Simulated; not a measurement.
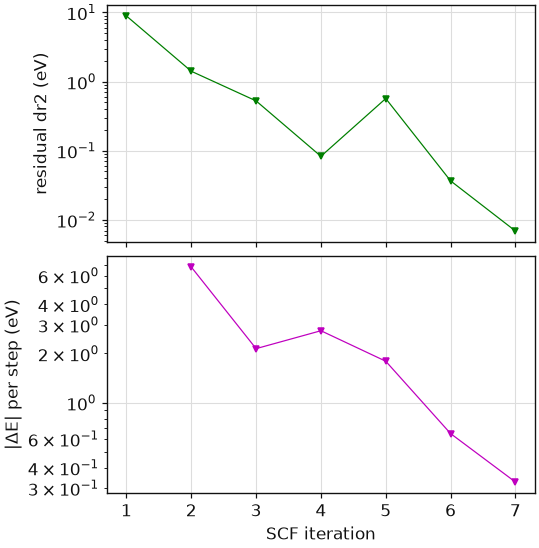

The plot shows the SCF iterations of a calculation: density residual dr2, step-to-step change of the Harris–Foulkes energy.

- system: EuN (Fm-3m, 2 atoms in the cell)
- method: DFT PBE+U, scalar-relativistic, plane waves, PAW; cutoff 420 eV, 10×10×10 k-mesh, Gaussian smearing of 0.05 eV, non-collinear spins, U = 7 eV on Eu f

Did the calculation converge?

It was still iterating, at step 7, when the time limit ended it. The residual is still falling at the last step (down to 7 × 10⁻³).

What is the residual at the start and at the end?

It starts near 9 and ends near 7 × 10⁻³ eV.

Timing: the PBE+U single point behind this was stopped at its time limit after 86 s of wall time on 4 threads of Arm Neoverse V1. Shared host; development build.
